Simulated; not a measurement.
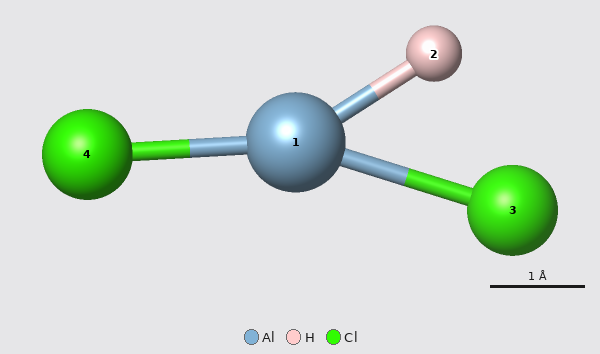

Fig. 1: The structure as given in the input (ball-and-stick view, seen on its broad side; atoms are numbered from 1 in the order of the input). Sticks mark near contacts. Bond lengths as drawn: Al–Cl 2.23 to 2.43 Å and Al–H 1.76 Å.

**AlHCl2: geometry relaxation**

AlHCl2, computed with RKS PBE-D4/def2-SVPD.

The input holds or restrains some coordinates. It belongs to a series of runs on one base structure; here: pulled along the bonds that form and break, towards end B. Figures and captions count atoms from 1; the log counts them from 0 in places.

Input:
```yaml
crystal:
  periodic: [false, false, false]
  atoms:
    - { symbol: Al, position_ang: [0.0, 0.0, 0.0] }
    - { symbol: H, position_ang: [0.8998, 0.0, 1.5126] }
    - { symbol: Cl, position_ang: [2.3982, 0.0, 0.3916] }
    - { symbol: Cl, position_ang: [-1.9312, 0.0, -1.115] }
basis:
  gaussian: { orbitals: def2-SVPD }
hamiltonian:
  xc: pbe
  dispersion: d4
relax:
  f_tol: 0.15
  max_steps: 25
  restrain:
    - { distance: [1, 2], at: 1.37, k: 30.0 }
    - { distance: [0, 1], at: 2.76, k: 30.0 }
    - { distance: [0, 2], at: 3.43, k: 30.0 }
output:
  orbitals: {}
```

Run on 2 threads of Arm Neoverse V1, 24 GiB of memory available, shared host.

Launch command:
```bash
dft run input.yaml --threads 2 --pin off --max-ram 3072MiB --backend cpu --events-out ev --progress --plain --runs-dir out
```

The program's output:
```
The last accepted step is kept in [file] (removed where the run ends without a failure and the disk answers)
Engine: dft, aarch64-unknown-linux-gnu
Functional definition: PBE
  parameter kappa = 0.804
  parameter beta = 0.06672455060314922
  exchange = pbe_x(kappa = kappa, mu = beta*pi^2/3)
  correlation = pbe_c(beta = beta)
845 factors; their error is unknown
mean field evaluation 1: about -31633.1408 eV, gradient 2.6e1 eV
mean field evaluation 2: about -31612.6855 eV, gradient 8.2e1 eV
mean field evaluation 4: about -31635.4461 eV, gradient 8.2e0 eV
mean field evaluation 8: about -31635.6768 eV, gradient 3.4e-2 eV
mean field evaluation 16: about -31635.6344 eV, gradient 9.3e-6 eV
mean field -31635.63438741 eV, -1162.5881203340 hartree, gradient 9.3e-6 eV, S^2 0.000000; 0 other end points of the search recorded, 0 dependent functions left out
the calculation of the forces begins
reference -31635.63442966 eV, -1162.5881218870 hartree; 24, 24 occupied and 62, 62 virtual orbitals, 845 factors
relax step   1: F+E_penalty+E_count = -31635.71458106 eV  Δ(F+E_penalty+E_count) = +0.000e0 eV  max|allowed force component| = 1.783e0 eV/Å  E_restraint = 33.77100594 eV  max|allowed force component, restraints' pulls added| = 4.476e1 eV/Å  Δτ_max = 0.0000 Å  (30 SCF iters, accepted)
  distance H 1 - Cl 2 = 1.8713 Å
  distance Al 0 - H 1 = 1.7600 Å
  distance Al 0 - Cl 2 = 2.4300 Å
these checks for a lower state are left out or cut short: starts, cluster_reference, orbital_swaps, neighbouring_geometries, increment
845 factors; their error is unknown
mean field -31635.03660865 eV, -1162.5661523700 hartree, gradient 2.1e-5 eV, S^2 0.000000; 0 other end points of the search recorded, 0 dependent functions left out
[... from here on the field's lines of each further geometry are left out, up to the last ...]
relax step   2: F+E_penalty+E_count = -31635.12945059 eV  Δ(F+E_penalty+E_count) = +5.851e-1 eV  max|allowed force component| = 2.616e0 eV/Å  E_restraint = 19.21225100 eV  max|allowed force component, restraints' pulls added| = 3.243e1 eV/Å  Δτ_max = 0.1950 Å  (36 SCF iters, accepted)
relax step   3: F+E_penalty+E_count = -31634.51867419 eV  Δ(F+E_penalty+E_count) = +6.108e-1 eV  max|allowed force component| = 5.637e0 eV/Å  E_restraint = 8.05359631 eV  max|allowed force component, restraints' pulls added| = 1.772e1 eV/Å  Δτ_max = 0.1949 Å  (36 SCF iters, accepted)
relax step   4: F+E_penalty+E_count = -31635.08107378 eV  Δ(F+E_penalty+E_count) = -5.624e-1 eV  max|allowed force component| = 6.203e0 eV/Å  E_restraint = 1.60324162 eV  max|allowed force component, restraints' pulls added| = 9.070e0 eV/Å  Δτ_max = 0.1968 Å  (33 SCF iters, accepted)
relax step   5: F+E_penalty+E_count = -31636.17759927 eV  Δ(F+E_penalty+E_count) = -1.097e0 eV  max|allowed force component| = 2.499e0 eV/Å  E_restraint = 0.07498494 eV  max|allowed force component, restraints' pulls added| = 2.499e0 eV/Å  Δτ_max = 0.1986 Å  (33 SCF iters, accepted)
relax step   6: F+E_penalty+E_count = -31636.43137125 eV  Δ(F+E_penalty+E_count) = -2.538e-1 eV  max|allowed force component| = 9.441e-1 eV/Å  E_restraint = 0.00674009 eV  max|allowed force component, restraints' pulls added| = 5.527e-1 eV/Å  Δτ_max = 0.1291 Å  (28 SCF iters, accepted)
relax step   7: F+E_penalty+E_count = -31636.46037782 eV  Δ(F+E_penalty+E_count) = -2.901e-2 eV  max|allowed force component| = 7.247e-1 eV/Å  E_restraint = 0.01956201 eV  max|allowed force component, restraints' pulls added| = 5.998e-1 eV/Å  Δτ_max = 0.0773 Å  (28 SCF iters, accepted)
relax step   8: F+E_penalty+E_count = -31636.48359056 eV  Δ(F+E_penalty+E_count) = -2.321e-2 eV  max|allowed force component| = 6.335e-1 eV/Å  E_restraint = 0.01559102 eV  max|allowed force component, restraints' pulls added| = 9.139e-2 eV/Å  Δτ_max = 0.1998 Å  (34 SCF iters, accepted)
relax step   9: F+E_penalty+E_count = -31636.50056020 eV  Δ(F+E_penalty+E_count) = -1.697e-2 eV  max|allowed force component| = 6.383e-1 eV/Å  E_restraint = 0.02473757 eV  max|allowed force component, restraints' pulls added| = 8.188e-1 eV/Å  Δτ_max = 0.1953 Å  (34 SCF iters, accepted)
relax step  10: F+E_penalty+E_count = -31636.51910208 eV  Δ(F+E_penalty+E_count) = -1.854e-2 eV  max|allowed force component| = 4.753e-1 eV/Å  E_restraint = 0.02622967 eV  max|allowed force component, restraints' pulls added| = 6.967e-1 eV/Å  Δτ_max = 0.1317 Å  (29 SCF iters, accepted)
relax step  11: F+E_penalty+E_count = -31636.52069189 eV  Δ(F+E_penalty+E_count) = -1.590e-3 eV  max|allowed force component| = 5.846e-1 eV/Å  E_restraint = 0.01640377 eV  max|allowed force component, restraints' pulls added| = 2.327e-1 eV/Å  Δτ_max = 0.0557 Å  (28 SCF iters, accepted)
relax step  12: F+E_penalty+E_count = -31636.52118670 eV  Δ(F+E_penalty+E_count) = -4.948e-4 eV  max|allowed force component| = 7.361e-1 eV/Å  E_restraint = 0.01051944 eV  max|allowed force component, restraints' pulls added| = 4.166e-1 eV/Å  Δτ_max = 0.1434 Å  (29 SCF iters, accepted)
relax step  13: F+E_penalty+E_count = -31636.52409419 eV  Δ(F+E_penalty+E_count) = -2.907e-3 eV  max|allowed force component| = 7.178e-1 eV/Å  E_restraint = 0.00979612 eV  max|allowed force component, restraints' pulls added| = 1.609e-1 eV/Å  Δτ_max = 0.0629 Å  (28 SCF iters, accepted)
the calculation of the forces begins
reference -31636.42931578 eV, -1162.6173334128 hartree; 24, 24 occupied and 62, 62 virtual orbitals, 845 factors
relax step  14: F+E_penalty+E_count = -31636.52715036 eV  Δ(F+E_penalty+E_count) = -3.056e-3 eV  max|allowed force component| = 6.686e-1 eV/Å  E_restraint = 0.01201262 eV  max|allowed force component, restraints' pulls added| = 1.934e-2 eV/Å  Δτ_max = 0.0313 Å  (28 SCF iters, accepted)
  distance H 1 - Cl 2 = 1.3417 Å
  distance Al 0 - H 1 = 2.7595 Å
  distance Al 0 - Cl 2 = 3.4315 Å
```

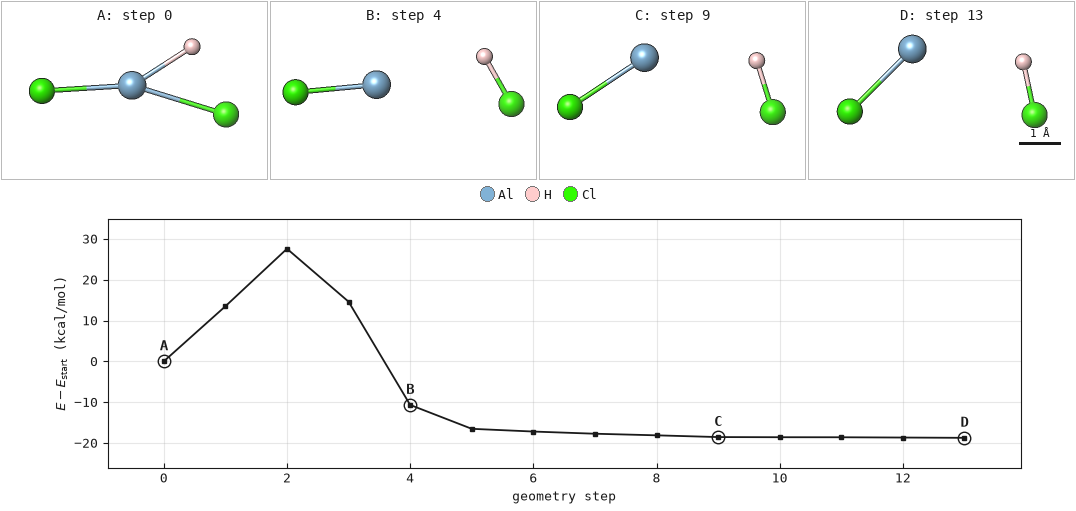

Fig. 2: Frames of the restrained relaxation (ball-and-stick view, seen at a tilt) above the curves, on which the letters mark them (the first geometry is step 0 here and step 1 in the log).

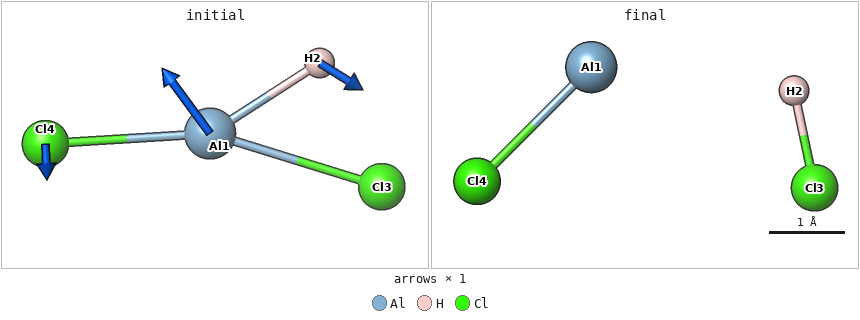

Fig. 3: Before (left) and after (right) the restrained relaxation, at one scale (ball-and-stick view, seen at a tilt). The blue arrows give the displacements, at true length. The energy falls by 18.7 kcal/mol in 13 geometry steps. Largest force component: 1.8 eV/Å at the start, 0.67 eV/Å at the end. The largest move after the best rigid fit is that of Al1, 1.11 Å. By element the largest moves are Al 1.11 Å, H 0.71 Å, Cl 0.51 Å. Distances before and after: Al1–Cl3 2.430 → 3.432 Å, Al1–H2 1.760 → 2.759 Å, H2–Cl3 1.871 → 1.342 Å, Al1–Cl4 2.230 → 2.181 Å. New bonds form: H2–Cl3 (1.87 → 1.34 Å). Bonds break: Al1–Cl3 (2.43 → 3.43 Å), Al1–H2 (1.76 → 2.76 Å). (Atoms are counted from 1 in the order of the input.)

```
845 factors; their error is unknown
mean field -31636.42927016 eV, -1162.6173317366 hartree, gradient 6.9e-6 eV, S^2 0.000000; 1 other end points of the search recorded, 0 dependent functions left out
the calculation of the forces begins
reference -31636.42931578 eV, -1162.6173334128 hartree; 24, 24 occupied and 62, 62 virtual orbitals, 845 factors
Total energy: -31636.52719598 eV, -1162.6209304438 hartree
Atom 0 at    -0.997284    -0.000001     0.482071 Å, force    -0.032029    -0.000000     0.001655 eV/Å
Atom 1 at     1.579080     0.000001     1.470532 Å, force     0.538560     0.000000    -0.668563 eV/Å
Atom 2 at     2.433916    -0.000000     0.436348 Å, force    -0.514218    -0.000000     0.660545 eV/Å
Atom 3 at    -1.648912     0.000000    -1.599751 Å, force     0.007687     0.000000     0.006363 eV/Å
Dipole moment:    -0.004385    -0.000000     0.461305 e Å
```

Trajectory as extended XYZ (Å, eV, eV/Å), 14 frames, from step=1 to step=14:
```
4
Properties=species:S:1:pos:R:3:forces:R:3 step=1 energy=-31635.71458
Al    0.0000    0.0000    0.0000    0.1874   0.0000   1.3816
H     0.8998    0.0000    1.5126   -1.7826   0.0000  -0.2165
Cl    2.3982    0.0000    0.3916    0.4910   0.0000  -1.3375
Cl   -1.9312    0.0000   -1.1150    1.1042   0.0000   0.1724
4
Properties=species:S:1:pos:R:3:forces:R:3 step=2 energy=-31635.12945
Al   -0.1649    0.0000   -0.1041    1.9427   0.0000   2.6161
H     1.0135    0.0000    1.5651   -0.3989   0.0000  -1.5147
Cl    2.4583    0.0000    0.4511   -0.1852   0.0000   0.1012
Cl   -1.9401    0.0000   -1.1229   -1.3586   0.0000  -1.2027
4
Properties=species:S:1:pos:R:3:forces:R:3 step=3 energy=-31634.51867
Al   -0.3371    0.0000   -0.1953    5.2897   0.0000   4.1543
H     1.1611    0.0000    1.5800    1.4060   0.0000  -2.2218
Cl    2.5109    0.0000    0.5466   -1.0590   0.0000   1.6129
Cl   -1.9682    0.0000   -1.1422   -5.6367   0.0000  -3.5454
4
Properties=species:S:1:pos:R:3:forces:R:3 step=4 energy=-31635.08107
Al   -0.4756    0.0000   -0.2532    5.6816   0.0000   3.9155
H     1.3577    0.0000    1.5713    2.1964   0.0000  -2.0260
Cl    2.5694    0.0000    0.6846   -1.6754   0.0000   1.9482
Cl   -2.0848    0.0000   -1.2136   -6.2026   0.0000  -3.8376
4
Properties=species:S:1:pos:R:3:forces:R:3 step=5 energy=-31636.17760
Al   -0.5470    0.0000   -0.2558    2.1435   0.0000   1.6042
H     1.5222    0.0000    1.5573    0.8459   0.0000  -0.7060
Cl    2.6434    0.0000    0.8086   -0.4903   0.0000   0.7360
Cl   -2.2519    0.0000   -1.3209   -2.4992   0.0000  -1.6343
4
Properties=species:S:1:pos:R:3:forces:R:3 step=6 energy=-31636.43137
Al   -0.5666    0.0000   -0.1994    0.0614   0.0000   0.2624
H     1.5661    0.0000    1.5567    0.9441   0.0000  -0.7041
Cl    2.7133    0.0000    0.8411   -0.6922   0.0000   0.7124
Cl   -2.3459    0.0000   -1.4092   -0.3133   0.0000  -0.2707
4
Properties=species:S:1:pos:R:3:forces:R:3 step=7 energy=-31636.46038
Al   -0.6043    0.0000   -0.1319   -0.1695   0.0000   0.1020
H     1.5895    0.0000    1.5563    0.7247   0.0000  -0.5770
Cl    2.7113    0.0000    0.8215   -0.4966   0.0000   0.5779
Cl   -2.3296    0.0000   -1.4568   -0.0587   0.0000  -0.1029
4
Properties=species:S:1:pos:R:3:forces:R:3 step=8 energy=-31636.48359
Al   -0.7015    0.0000    0.0427   -0.2235   0.0000   0.0449
H     1.6085    0.0000    1.5513    0.6335   0.0000  -0.5851
Cl    2.6693    0.0000    0.7332   -0.4514   0.0000   0.5626
Cl   -2.2095    0.0000   -1.5381    0.0413   0.0000  -0.0224
4
Properties=species:S:1:pos:R:3:forces:R:3 step=9 energy=-31636.50056
Al   -0.8069    0.0000    0.2071   -0.3114   0.0000  -0.1897
H     1.6251    0.0000    1.5433    0.6243   0.0000  -0.6383
Cl    2.6203    0.0000    0.6436   -0.5113   0.0000   0.6077
Cl   -2.0717    0.0000   -1.6048    0.1984   0.0000   0.2203
4
Properties=species:S:1:pos:R:3:forces:R:3 step=10 energy=-31636.51910
Al   -0.8719    0.0000    0.3105   -0.2427   0.0000  -0.1929
H     1.6207    0.0000    1.5217    0.4268   0.0000  -0.4753
Cl    2.5588    0.0000    0.5771   -0.3403   0.0000   0.4497
Cl   -1.9408    0.0000   -1.6200    0.1562   0.0000   0.2185
4
Properties=species:S:1:pos:R:3:forces:R:3 step=11 energy=-31636.52069
Al   -0.8929    0.0000    0.3392   -0.1393   0.0000  -0.0371
H     1.6082    0.0000    1.5125    0.5138   0.0000  -0.5846
Cl    2.5371    0.0000    0.5499   -0.4397   0.0000   0.5567
Cl   -1.8857    0.0000   -1.6124    0.0652   0.0000   0.0649
4
Properties=species:S:1:pos:R:3:forces:R:3 step=12 energy=-31636.52119
Al   -0.9617    0.0000    0.4341   -0.0853   0.0000  -0.0755
H     1.5923    0.0000    1.4902    0.6125   0.0000  -0.7361
Cl    2.4785    0.0000    0.4772   -0.5787   0.0000   0.7179
Cl   -1.7423    0.0000   -1.6123    0.0515   0.0000   0.0937
4
Properties=species:S:1:pos:R:3:forces:R:3 step=13 energy=-31636.52409
Al   -0.9846    0.0000    0.4663   -0.0478   0.0000  -0.0221
H     1.5828    0.0000    1.4780    0.5825   0.0000  -0.7178
Cl    2.4485    0.0000    0.4491   -0.5557   0.0000   0.7055
Cl   -1.6799    0.0000   -1.6042    0.0210   0.0000   0.0343
4
Properties=species:S:1:pos:R:3:forces:R:3 step=14 energy=-31636.52715
Al   -0.9973    0.0000    0.4821   -0.0320   0.0000   0.0017
H     1.5791    0.0000    1.4705    0.5386   0.0000  -0.6686
Cl    2.4339    0.0000    0.4363   -0.5142   0.0000   0.6605
Cl   -1.6489    0.0000   -1.5998    0.0077   0.0000   0.0064
```

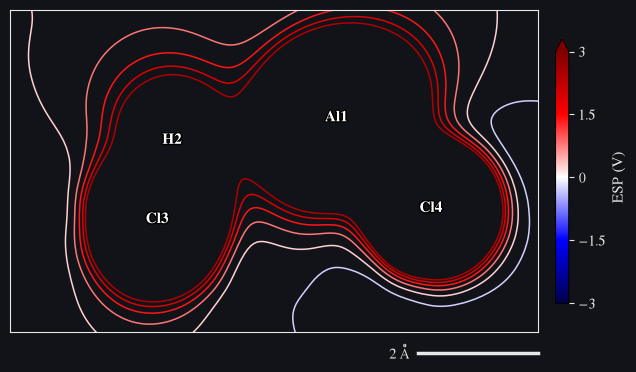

Fig. 4: Molecular electrostatic potential on the molecular plane.

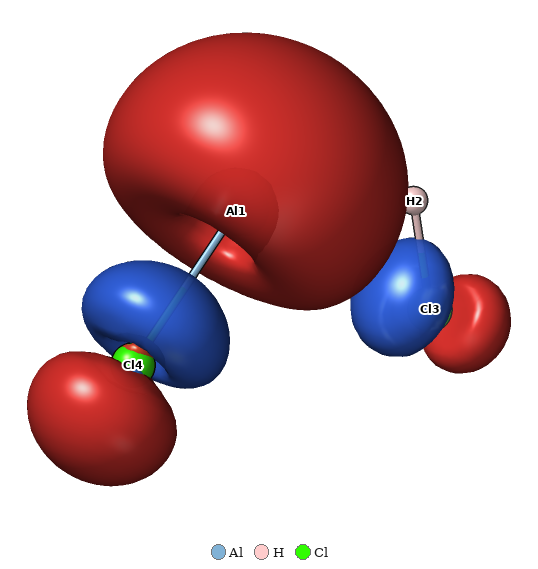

Fig. 5: One frontier orbital at ±0.1 Å⁻³ᐟ² (blue and red are the two phases), seen at an oblique angle. The HOMO, at −6.25 eV. It lies mainly on Al1 (75 %) and Cl4 (20 %); it is symmetric in the molecular plane (σ or in-plane lone-pair type).

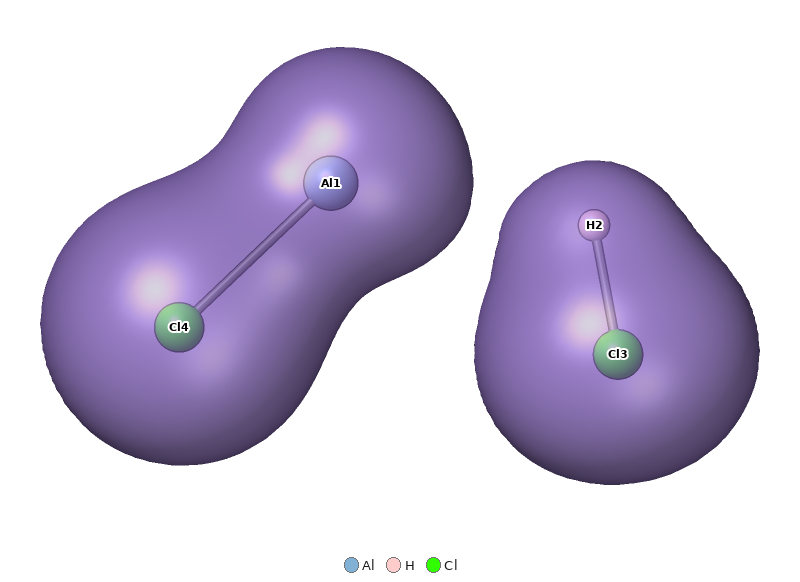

Fig. 6: Isosurface of the electron density at 0.1 e/Å³ (purple), seen at a tilt. At this value the surface falls into two separate pieces. It is pinched off along the Al···H (2.76 Å) contacts. On the grid the lowest density along these lines, outside the cores, is 0.08 e/Å³ (Al···H, 2.76 Å), 0.41 e/Å³ (Al–Cl, 2.18 Å) and 1.4 e/Å³ (Cl–H, 1.34 Å).

Key numbers:

| quantity | value |
| --- | --- |
| outcome | converged under the restraints of the input |
| total energy | −31636.5272 eV |
| mean-field energy | −31636.4293 eV |
| largest force (length of the vector) at the end, held atoms and coordinates included | 0.859 eV/Å |
| wall time | 16 s (CPU time 30 s) |
| peak memory | 0.15 GiB |
